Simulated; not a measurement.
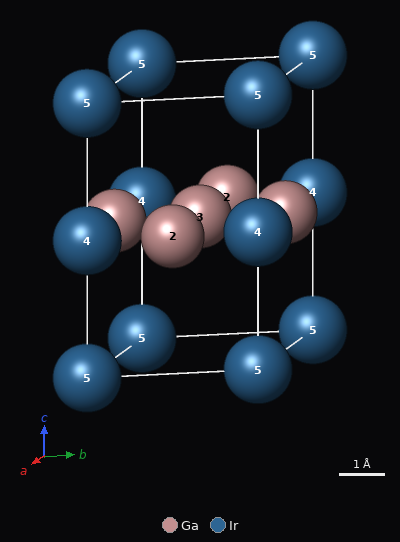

**Figure 1.** The starting structure (spheres-only view of the cell of the calculation, seen slightly off an axis; atoms are numbered from 1 in the order of the input). An atom can appear more than once, as a periodic image.

**Run report: Ga3Ir2, geometry relaxation (part 1 of 2)**

System: Ga3Ir2 (5 atoms in the cell).
Method: DFT PBE, scalar-relativistic, plane waves, PAW, no spin polarisation.

The structure was made by a generator, so it may or may not be a known phase. Figures and captions count atoms from 1; the log counts them from 0 in places.

## What the program printed
```
Engine: dft, x86_64-unknown-linux-gnu
Pseudopotentials: kind: paw
Pseudopotential: Ga, paw, valence charge 13, recommended cutoff 420 eV (normal), Ga.paw
Pseudopotential: Ir, paw, valence charge 17, recommended cutoff 420 eV (normal), Ir.paw
Functional definition: PBE
  parameter kappa = 0.804
  parameter beta = 0.06672455060314922
  exchange = pbe_x(kappa = kappa, mu = beta*pi^2/3)
  correlation = pbe_c(beta = beta)
Crystal: 5 atoms, lattice volume = 82.926 Å³
Basis set: ecut = 420 eV, 1653 PW (Γ), exchange–correlation on 54×54×90 points (8 copies of the dense FFT grid, shifted against one another)
Bands: 44, of which v1, the nominal top of the filled ones, is band 37 counted from 1 (36 counted from 0)
Symmetry: 24 space group operations
Space group: P6/mmm (ITA 191), of the structure as read, at distance tolerance 4.4e-5 Å
k-points: 21 of 144
Non-local potential: Ga, projectors of the file, l = 0: 2, l = 1: 2, l = 2: 3, l = 3: 1
Non-local potential: Ir, projectors of the file, l = 0: 3, l = 1: 2, l = 2: 2, l = 3: 1
PAW form: soft (Blöchl's): semilocal exchange-correlation on the pseudo side does not see the compensation charge
PAW one-centre angular grid: Ga, 590 points (default); XC on 64 Gauss nodes
PAW one-centre angular grid: Ir, 590 points (default); XC on 64 Gauss nodes
Initial density: superposition of atomic densities (neutral atoms: chi_scale 0, normalization atom), corrected by the library's trained network
Initial wavefunctions: pseudopotential atomic-orbital guess
Functional: x = pbe(κ = 0.804, μ = 0.2195149727645171), c = pbe(β = 0.06672455060314922)
SCF iter   1: F=—  HF=-35184.695671 eV  |F-HF|=—  |Δ(HF+E_count)|=         —  Δρ=1.92e-2  dr2=5.54e-1  ethr=1.77e-3  ⟨swp⟩=6.7  Hψ=3910  notcnv=0  defer=3
preconditioner: auto → LDOS  [metal: Δε(μ)=0.083 eV  Ē_g=15.909 eV  σ=0.100 eV  W_gap=0.42  n_scr=22 (ndim 8)  ℏωp=30.8 eV  f_vac=0.070  D(μ)=3.57/eV (n_scr^D=34)  β→1.0]
SCF iter   2: F=—  HF=-35184.686189 eV  |F-HF|=—  |Δ(HF+E_count)|=   9.48e-3  Δρ=1.13e-2  dr2=8.92e-2  ethr=7.59e-4  ⟨swp⟩=2.4  Hψ=1743  notcnv=0  defer=44
SCF iter   3: F=—  HF=-35184.670791 eV  |F-HF|=—  |Δ(HF+E_count)|=   1.54e-2  Δρ=5.94e-3  dr2=3.79e-2  ethr=1.22e-4  ⟨swp⟩=2.0  Hψ=1629  notcnv=0  defer=44
SCF iter   4: F=—  HF=-35184.663958 eV  |F-HF|=—  |Δ(HF+E_count)|=   6.83e-3  Δρ=7.20e-4  dr2=3.55e-4  ethr=5.20e-5  ⟨swp⟩=2.4  Hψ=1398  notcnv=0  defer=44
SCF iter   5: F=—  HF=-35184.664028 eV  |F-HF|=—  |Δ(HF+E_count)|=   6.96e-5  Δρ=3.13e-4  dr2=1.92e-4  ethr=4.86e-7  ⟨swp⟩=2.0  Hψ=1321  notcnv=0  defer=44
SCF iter   6: F=—  HF=-35184.664018 eV  |F-HF|=—  |Δ(HF+E_count)|=   9.94e-6  Δρ=1.22e-4  dr2=1.69e-5  ethr=2.63e-7  ⟨swp⟩=1.1  Hψ=882  notcnv=0  defer=44
SCF iter   7: F=—  HF=-35184.664008 eV  |F-HF|=—  |Δ(HF+E_count)|=   1.05e-5  Δρ=9.46e-5  dr2=1.09e-5  ethr=2.31e-8  ⟨swp⟩=2.0  Hψ=1425  notcnv=0  defer=44
SCF iter   8: F=—  HF=-35184.664007 eV  |F-HF|=—  |Δ(HF+E_count)|=   1.02e-6  Δρ=3.11e-5  dr2=1.43e-6  ethr=1.50e-8  ⟨swp⟩=1.0  Hψ=880  notcnv=0  defer=44
SCF iter   9: F=-35184.664006 eV  HF=-35184.664006 eV  |F-HF|=1.54e-8  |Δ(HF+E_count)|=   1.10e-7  Δρ=5.87e-6  dr2=2.85e-8  ethr=1.37e-10  ⟨swp⟩=9.2  Hψ=4311  notcnv=0
SCF 1 converged in 9 iterations: F = -35184.664006 eV  dr2 = 2.85e-8
  greatest PAW one-centre occupation: 1.021 electrons in one spin orbital (limit 2), on the Ir atom at site 3 (counted from 0), in its partial waves of l = 1
relax step   1: F+E_penalty+E_count = -35184.66400647 eV  Δ(F+E_penalty+E_count) = +0.000e0 eV  max|allowed force component| = 3.061e-29 eV/Å  Δτ_max = 0.0000 Å  P = +185.973 GPa  Ω = 82.926 Å³  (9 SCF iters, dr2 threshold 1.00e-7 eV, accepted)
Crystal: 5 atoms, lattice volume = 90.830 Å³
Basis set: ecut = 420 eV, 1785 PW (Γ), exchange–correlation on 54×54×90 points (8 copies of the dense FFT grid, shifted against one another)
Initial density: handed on by an earlier stage of this run
Initial wavefunctions: those handed on with the density
SCF iter   1: F=—  HF=-35196.887864 eV  |F-HF|=—  |Δ(HF+E_count)|=         —  Δρ=3.26e-2  dr2=3.13e0  ethr=3.10e-3  ⟨swp⟩=7.0  Hψ=3947  notcnv=0  defer=2
preconditioner: auto → LDOS  [metal: Δε(μ)=0.056 eV  Ē_g=14.866 eV  σ=0.100 eV  W_gap=0.30  n_scr=22 (ndim 8)  ℏωp=29.4 eV  f_vac=0.095  D(μ)=3.41/eV (n_scr^D=22)  β→1.0]
SCF iter   2: F=—  HF=-35196.996335 eV  |F-HF|=—  |Δ(HF+E_count)|=   1.08e-1  Δρ=3.50e-2  dr2=2.55e0  ethr=3.10e-3  ⟨swp⟩=2.8  Hψ=1580  notcnv=0  defer=40
SCF iter   3: F=—  HF=-35196.665706 eV  |F-HF|=—  |Δ(HF+E_count)|=   3.31e-1  Δρ=1.09e-2  dr2=2.73e-1  ethr=3.10e-3  ⟨swp⟩=2.0  Hψ=1264  notcnv=0  defer=37
SCF iter   4: F=—  HF=-35196.641067 eV  |F-HF|=—  |Δ(HF+E_count)|=   2.46e-2  Δρ=4.39e-3  dr2=3.35e-2  ethr=3.74e-4  ⟨swp⟩=2.1  Hψ=1298  notcnv=0  defer=40
SCF iter   5: F=—  HF=-35196.636360 eV  |F-HF|=—  |Δ(HF+E_count)|=   4.71e-3  Δρ=1.42e-3  dr2=5.06e-3  ethr=4.59e-5  ⟨swp⟩=2.2  Hψ=1331  notcnv=0  defer=41
SCF iter   6: F=—  HF=-35196.636363 eV  |F-HF|=—  |Δ(HF+E_count)|=   2.48e-6  Δρ=7.22e-4  dr2=1.55e-3  ethr=6.93e-6  ⟨swp⟩=1.3  Hψ=1011  notcnv=0  defer=41
SCF iter   7: F=—  HF=-35196.636297 eV  |F-HF|=—  |Δ(HF+E_count)|=   6.53e-5  Δρ=1.94e-4  dr2=3.54e-5  ethr=2.12e-6  ⟨swp⟩=1.0  Hψ=1005  notcnv=0  defer=41
SCF iter   8: F=—  HF=-35196.636304 eV  |F-HF|=—  |Δ(HF+E_count)|=   6.59e-6  Δρ=1.57e-4  dr2=6.54e-5  ethr=4.85e-8  ⟨swp⟩=2.0  Hψ=1532  notcnv=0  defer=41
SCF iter   9: F=—  HF=-35196.636302 eV  |F-HF|=—  |Δ(HF+E_count)|=   1.93e-6  Δρ=1.07e-4  dr2=3.79e-5  ethr=4.85e-8  ⟨swp⟩=1.0  Hψ=882  notcnv=0  defer=41
SCF iter  10: F=-35196.636299 eV  HF=-35196.636299 eV  |F-HF|=1.70e-7  |Δ(HF+E_count)|=   2.46e-6  Δρ=1.02e-5  dr2=1.63e-7  ethr=6.85e-10  ⟨swp⟩=9.7  Hψ=4697  notcnv=0
SCF 2 converged in 10 iterations: F = -35196.636299 eV  dr2 = 1.63e-7
[... from here on the iterations of each SCF are left out, up to the last one ...]
relax step   2: F+E_penalty+E_count = -35196.63629928 eV  Δ(F+E_penalty+E_count) = -1.197e1 eV  max|allowed force component| = 4.707e-29 eV/Å  Δτ_max = 0.0000 Å  P = +115.054 GPa  Ω = 90.830 Å³  energy of the carried Pulay correction = -1.256e-2 eV  (10 SCF iters, dr2 threshold 5.00e-7 eV, accepted)
Crystal: 5 atoms, lattice volume = 98.487 Å³
Basis set: ecut = 420 eV, 1899 PW (Γ), exchange–correlation on 54×54×90 points (8 copies of the dense FFT grid, shifted against one another)
preconditioner: auto → LDOS  [metal: Δε(μ)=0.067 eV  Ē_g=14.094 eV  σ=0.100 eV  W_gap=0.36  n_scr=22 (ndim 8)  ℏωp=28.2 eV  f_vac=0.132  D(μ)=4.18/eV (n_scr^D=34)  β→1.0]
SCF 3 converged in 9 iterations: F = -35204.452371 eV  dr2 = 1.79e-7
relax step   3: F+E_penalty+E_count = -35204.45237142 eV  Δ(F+E_penalty+E_count) = -7.816e0 eV  max|allowed force component| = 8.067e-29 eV/Å  Δτ_max = 0.0000 Å  P = +68.638 GPa  Ω = 98.487 Å³  energy of the carried Pulay correction = -2.393e-2 eV  (9 SCF iters, dr2 threshold 5.00e-7 eV, accepted)
Crystal: 5 atoms, lattice volume = 105.540 Å³
Basis set: ecut = 420 eV, 2091 PW (Γ), exchange–correlation on 54×54×90 points (8 copies of the dense FFT grid, shifted against one another)
preconditioner: auto → LDOS  [metal: Δε(μ)=0.012 eV  Ē_g=13.491 eV  σ=0.100 eV  W_gap=0.07  n_scr=22 (ndim 8)  ℏωp=27.3 eV  f_vac=0.156  D(μ)=11.65/eV (n_scr^D=170)  β→1.0]
SCF 4 converged in 10 iterations: F = -35209.386592 eV  dr2 = 8.04e-8
relax step   4: F+E_penalty+E_count = -35209.38659199 eV  Δ(F+E_penalty+E_count) = -4.934e0 eV  max|allowed force component| = 3.340e-30 eV/Å  Δτ_max = 0.0000 Å  P = +36.889 GPa  Ω = 105.540 Å³  energy of the carried Pulay correction = -3.392e-2 eV  (10 SCF iters, dr2 threshold 5.00e-7 eV, accepted)
Crystal: 5 atoms, lattice volume = 110.030 Å³
Basis set: ecut = 420 eV, 2197 PW (Γ), exchange–correlation on 54×54×90 points (8 copies of the dense FFT grid, shifted against one another)
preconditioner: auto → LDOS  [metal: Δε(μ)=0.018 eV  Ē_g=13.077 eV  σ=0.100 eV  W_gap=0.10  n_scr=22 (ndim 8)  ℏωp=26.7 eV  f_vac=0.155  D(μ)=11.17/eV (n_scr^D=158)  β→1.0]
SCF 5 converged in 10 iterations: F = -35212.379329 eV  dr2 = 1.32e-8
relax step   5: F+E_penalty+E_count = -35212.37932927 eV  Δ(F+E_penalty+E_count) = -2.993e0 eV  max|allowed force component| = 5.706e-30 eV/Å  Δτ_max = 0.0000 Å  P = +14.769 GPa  Ω = 110.030 Å³  energy of the carried Pulay correction = -4.077e-2 eV  (10 SCF iters, dr2 threshold 5.00e-7 eV, accepted)
Crystal: 5 atoms, lattice volume = 109.390 Å³
Basis set: ecut = 420 eV, 2077 PW (Γ), exchange–correlation on 54×54×90 points (8 copies of the dense FFT grid, shifted against one another)
preconditioner: auto → LDOS  [metal: Δε(μ)=0.007 eV  Ē_g=12.990 eV  σ=0.100 eV  W_gap=0.04  n_scr=22 (ndim 8)  ℏωp=26.8 eV  f_vac=0.140  D(μ)=7.09/eV (n_scr^D=72)  β→1.0]
SCF 6 converged in 8 iterations: F = -35213.714499 eV  dr2 = 3.01e-7
relax step   6: F+E_penalty+E_count = -35213.71449911 eV  Δ(F+E_penalty+E_count) = -1.335e0 eV  max|allowed force component| = 1.346e-29 eV/Å  Δτ_max = 0.0000 Å  P = +4.499 GPa  Ω = 109.390 Å³  energy of the carried Pulay correction = -4.137e-2 eV  (8 SCF iters, dr2 threshold 5.00e-7 eV, accepted)
Crystal: 5 atoms, lattice volume = 106.000 Å³
Basis set: ecut = 420 eV, 2045 PW (Γ), exchange–correlation on 54×54×90 points (8 copies of the dense FFT grid, shifted against one another)
preconditioner: auto → LDOS  [metal: Δε(μ)=0.063 eV  Ē_g=13.049 eV  σ=0.100 eV  W_gap=0.32  n_scr=22 (ndim 8)  ℏωp=27.2 eV  f_vac=0.124  D(μ)=5.67/eV (n_scr^D=58)  β→1.0]
SCF 7 converged in 9 iterations: F = -35214.447895 eV  dr2 = 2.43e-8
relax step   7: F+E_penalty+E_count = -35214.44789500 eV  Δ(F+E_penalty+E_count) = -7.334e-1 eV  max|allowed force component| = 5.322e-29 eV/Å  Δτ_max = 0.0000 Å  P = +0.889 GPa  Ω = 106.000 Å³  energy of the carried Pulay correction = -3.843e-2 eV  (9 SCF iters, dr2 threshold 5.00e-7 eV, accepted)
Crystal: 5 atoms, lattice volume = 103.221 Å³
Basis set: ecut = 420 eV, 2039 PW (Γ), exchange–correlation on 54×54×90 points (8 copies of the dense FFT grid, shifted against one another)
preconditioner: auto → LDOS  [metal: Δε(μ)=0.041 eV  Ē_g=13.114 eV  σ=0.100 eV  W_gap=0.22  n_scr=28 (ndim 8)  ℏωp=27.6 eV  f_vac=0.114  D(μ)=5.89/eV (n_scr^D=58)  β→1.0]
SCF 8 converged in 8 iterations: F = -35214.764140 eV  dr2 = 1.72e-8
relax step   8: F+E_penalty+E_count = -35214.76414003 eV  Δ(F+E_penalty+E_count) = -3.162e-1 eV  max|allowed force component| = 3.153e-28 eV/Å  Δτ_max = 0.0000 Å  P = -1.530 GPa  Ω = 103.221 Å³  energy of the carried Pulay correction = -3.596e-2 eV  (8 SCF iters, dr2 threshold 5.00e-7 eV, accepted)
Crystal: 5 atoms, lattice volume = 100.989 Å³
Basis set: ecut = 420 eV, 2027 PW (Γ), exchange–correlation on 54×54×90 points (8 copies of the dense FFT grid, shifted against one another)
preconditioner: auto → LDOS  [metal: Δε(μ)=0.007 eV  Ē_g=13.196 eV  σ=0.100 eV  W_gap=0.04  n_scr=28 (ndim 8)  ℏωp=27.9 eV  f_vac=0.113  D(μ)=6.51/eV (n_scr^D=70)  β→1.0]
SCF 9 converged in 7 iterations: F = -35214.773827 eV  dr2 = 1.81e-7
relax step   9: F+E_penalty+E_count = -35214.77382744 eV  Δ(F+E_penalty+E_count) = -9.687e-3 eV  max|allowed force component| = 1.792e-28 eV/Å  Δτ_max = 0.0000 Å  P = +1.754 GPa  Ω = 100.989 Å³  energy of the carried Pulay correction = -3.330e-2 eV  (7 SCF iters, dr2 threshold 5.00e-7 eV, accepted)
Crystal: 5 atoms, lattice volume = 101.946 Å³
preconditioner: auto → LDOS  [metal: Δε(μ)=0.006 eV  Ē_g=13.125 eV  σ=0.100 eV  W_gap=0.03  n_scr=28 (ndim 8)  ℏωp=27.8 eV  f_vac=0.115  D(μ)=6.19/eV (n_scr^D=70)  β→1.0]
SCF 10 converged in 6 iterations: F = -35214.777483 eV  dr2 = 5.50e-8
relax step  10: F+E_penalty+E_count = -35214.77748336 eV  Δ(F+E_penalty+E_count) = -3.656e-3 eV  max|allowed force component| = 2.325e-29 eV/Å  Δτ_max = 0.0000 Å  P = -0.009 GPa  Ω = 101.946 Å³  energy of the carried Pulay correction = -3.449e-2 eV  (6 SCF iters, dr2 threshold 5.00e-7 eV, accepted)
Basis set: ecut = 420 eV, 2027 PW (Γ), exchange–correlation on 72×72×72 points (8 copies of the dense FFT grid, shifted against one another)
Initial wavefunctions: pseudopotential atomic-orbital guess (no wavefunctions were taken with the density)
preconditioner: auto → LDOS  [metal: Δε(μ)=0.010 eV  Ē_g=13.139 eV  σ=0.100 eV  W_gap=0.06  n_scr=28 (ndim 8)  ℏωp=27.8 eV  f_vac=0.113  D(μ)=6.37/eV (n_scr^D=70)  β→1.0]
SCF 11 converged in 9 iterations: F = -35215.779644 eV  dr2 = 4.37e-10
relax step  11: F+E_penalty+E_count = -35215.77964363 eV  Δ(F+E_penalty+E_count) = -1.002e0 eV  max|allowed force component| = 2.330e-29 eV/Å  Δτ_max = 0.0000 Å  P = +12.221 GPa  Ω = 101.946 Å³  stress off target by 1.80e1 GPa  SCF on the basis re-selected at this cell (its energy is not comparable with the rows above)  (9 SCF iters)
basis re-selected at this cell: Δ(F+E_penalty+E_count) = -1.002e0 eV, ΔP = +12.230 GPa vs the last step (what re-selecting the basis moved, of the pressure what is left beyond the Pulay correction that the steps carried, after the strain that the cell walked since its last selection, with what the two solves' SCF thresholds leave and, on support functions, any second-order correction that the steps lacked; it is no measure of the basis error at this ecutwfc). The dense FFT grid was sized anew with the basis: this SCF ran on 36×36×36 points, the steps before it on 27×27×45, so part of this shift can come from that change (see relax.cell in the input reference). This SCF's stress stands 1.80e1 GPa from its target on what of the cell is left free (relax.cell.stress_tol is 4.00e-1 GPa) and its largest allowed force component is 2.33e-29 eV/Å (relax.f_tol is 4.00e-2 eV/Å): not within both, so this SCF does not close the relaxation
Crystal: 5 atoms, lattice volume = 106.792 Å³
Basis set: ecut = 420 eV, 2111 PW (Γ), exchange–correlation on 72×72×72 points (8 copies of the dense FFT grid, shifted against one another)
preconditioner: auto → LDOS  [metal: Δε(μ)=0.032 eV  Ē_g=12.780 eV  σ=0.100 eV  W_gap=0.18  n_scr=26 (ndim 8)  ℏωp=27.1 eV  f_vac=0.123  D(μ)=6.36/eV (n_scr^D=70)  β→1.0]
the search or the solves at the SCF's close seem to have found levels that the self-consistency loop had missed (the run counts 1). By its estimate they hold under 1e-12 electrons; where the run keeps them, the occupations were computed again with them
SCF 12 converged in 7 iterations: F = -35216.198278 eV  dr2 = 3.83e-7
relax step  12: F+E_penalty+E_count = -35216.19827813 eV  Δ(F+E_penalty+E_count) = -4.186e-1 eV  max|allowed force component| = 8.520e-30 eV/Å  Δτ_max = 0.0000 Å  P = +5.276 GPa  Ω = 106.792 Å³  energy of the carried Pulay correction = -2.188e-3 eV  (7 SCF iters, dr2 threshold 5.00e-7 eV, accepted)
Crystal: 5 atoms, lattice volume = 110.596 Å³
Basis set: ecut = 420 eV, 2147 PW (Γ), exchange–correlation on 72×72×72 points (8 copies of the dense FFT grid, shifted against one another)
preconditioner: auto → LDOS  [metal: Δε(μ)=0.046 eV  Ē_g=12.564 eV  σ=0.100 eV  W_gap=0.25  n_scr=26 (ndim 8)  ℏωp=26.7 eV  f_vac=0.124  D(μ)=5.76/eV (n_scr^D=58)  β→1.0]
SCF 13 converged in 7 iterations: F = -35216.322158 eV  dr2 = 2.94e-7
relax step  13: F+E_penalty+E_count = -35216.32215824 eV  Δ(F+E_penalty+E_count) = -1.239e-1 eV  max|allowed force component| = 3.071e-29 eV/Å  Δτ_max = 0.0000 Å  P = +1.183 GPa  Ω = 110.596 Å³  energy of the carried Pulay correction = -4.510e-3 eV  (7 SCF iters, dr2 threshold 5.00e-7 eV, accepted)
Crystal: 5 atoms, lattice volume = 111.812 Å³
Basis set: ecut = 420 eV, 2171 PW (Γ), exchange–correlation on 72×72×72 points (8 copies of the dense FFT grid, shifted against one another)
preconditioner: auto → LDOS  [metal: Δε(μ)=0.044 eV  Ē_g=12.507 eV  σ=0.100 eV  W_gap=0.24  n_scr=26 (ndim 8)  ℏωp=26.5 eV  f_vac=0.125  D(μ)=5.93/eV (n_scr^D=58)  β→1.0]
SCF 14 converged in 6 iterations: F = -35216.326813 eV  dr2 = 2.46e-7
relax step  14: F+E_penalty+E_count = -35216.32681320 eV  Δ(F+E_penalty+E_count) = -4.655e-3 eV  max|allowed force component| = 4.807e-29 eV/Å  Δτ_max = 0.0000 Å  P = +0.115 GPa  Ω = 111.812 Å³  energy of the carried Pulay correction = -5.423e-3 eV  (6 SCF iters, dr2 threshold 5.00e-7 eV, accepted)
iter 1 solved again at ethr=2.27e-7 eV; its pass at ethr=3.10e-3 eV (dr2=1.66e-4 eV) is discarded
SCF iter   1: F=—  HF=-35216.315907 eV  |F-HF|=—  |Δ(HF+E_count)|=         —  Δρ=1.03e-3  dr2=7.06e-5  ethr=2.27e-7  ⟨swp⟩=3.5  Hψ=5640  notcnv=0
preconditioner: auto → LDOS  [metal: Δε(μ)=0.044 eV  Ē_g=12.512 eV  σ=0.100 eV  W_gap=0.24  n_scr=26 (ndim 8)  ℏωp=26.5 eV  f_vac=0.124  D(μ)=5.96/eV (n_scr^D=70)  β→1.0]
SCF iter   2: F=—  HF=-35216.329870 eV  |F-HF|=—  |Δ(HF+E_count)|=   1.40e-2  Δρ=1.63e-4  dr2=5.54e-5  ethr=9.68e-8  ⟨swp⟩=2.9  Hψ=1585  notcnv=0
SCF iter   3: F=—  HF=-35216.329826 eV  |F-HF|=—  |Δ(HF+E_count)|=   4.43e-5  Δρ=6.64e-5  dr2=3.54e-6  ethr=7.59e-8  ⟨swp⟩=2.9  Hψ=1610  notcnv=0
SCF iter   4: F=—  HF=-35216.329856 eV  |F-HF|=—  |Δ(HF+E_count)|=   3.01e-5  Δρ=3.69e-5  dr2=1.87e-6  ethr=4.85e-9  ⟨swp⟩=2.0  Hψ=1520  notcnv=0
SCF iter   5: F=—  HF=-35216.329856 eV  |F-HF|=—  |Δ(HF+E_count)|=   8.24e-8  Δρ=1.22e-5  dr2=1.53e-7  ethr=2.56e-9  ⟨swp⟩=2.0  Hψ=1468  notcnv=0
SCF iter   6: F=—  HF=-35216.329856 eV  |F-HF|=—  |Δ(HF+E_count)|=   3.55e-7  Δρ=3.29e-6  dr2=1.82e-8  ethr=2.10e-10  ⟨swp⟩=2.0  Hψ=1520  notcnv=0
SCF iter   7: F=—  HF=-35216.329856 eV  |F-HF|=—  |Δ(HF+E_count)|=   1.13e-8  Δρ=2.01e-6  dr2=7.40e-9  ethr=2.50e-11  ⟨swp⟩=2.6  Hψ=1398  notcnv=0
SCF iter   8: F=-35216.329856 eV  HF=-35216.329856 eV  |F-HF|=3.93e-10  |Δ(HF+E_count)|=   5.57e-9  Δρ=7.42e-7  dr2=1.18e-9  ethr=4.38e-12  ⟨swp⟩=4.0  Hψ=2764  notcnv=0
SCF 15 converged in 8 iterations: F = -35216.329856 eV  dr2 = 1.18e-9
relax step  15: F+E_penalty+E_count = -35216.32985635 eV  Δ(F+E_penalty+E_count) = -3.043e-3 eV  max|allowed force component| = 6.616e-29 eV/Å  Δτ_max = 0.0000 Å  P = +0.053 GPa  Ω = 111.812 Å³  stress off target by 1.39e-1 GPa  SCF on the basis re-selected at this cell (its energy is not comparable with the rows above)  (8 SCF iters)
```

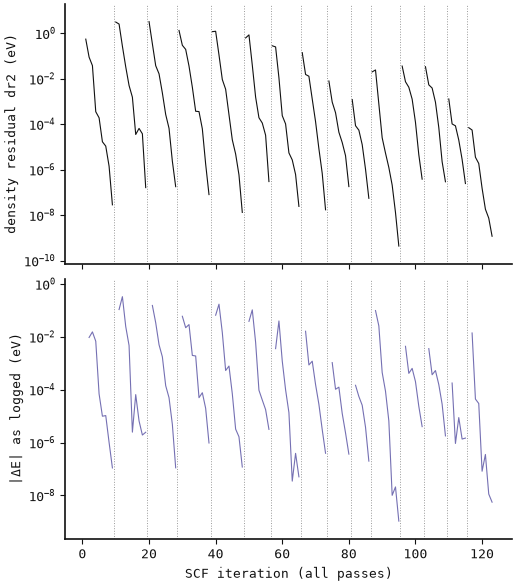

**Figure 2.** Convergence of the self-consistent field: density residual dr2 and size of the energy change against the SCF iteration. The dotted lines part the SCF passes of the relaxation: geometry steps, rejected trials and re-solves on a re-selected basis. The 15 passes take 6 to 10 iterations each, 123 in all.

Timing: the PBE cell relaxation behind this (5 atoms in its input) took 3.2 min of wall time on one thread of Intel Xeon at 2.5 GHz (Skylake/Cascade Lake), with a peak memory of 0.45 GiB. The command was `dft run input.yaml --threads 1 --pin off --max-ram 2560MiB --backend cpu --events-out ev --progress --plain --runs-dir out`. The host was shared with other jobs. The program was a development build.
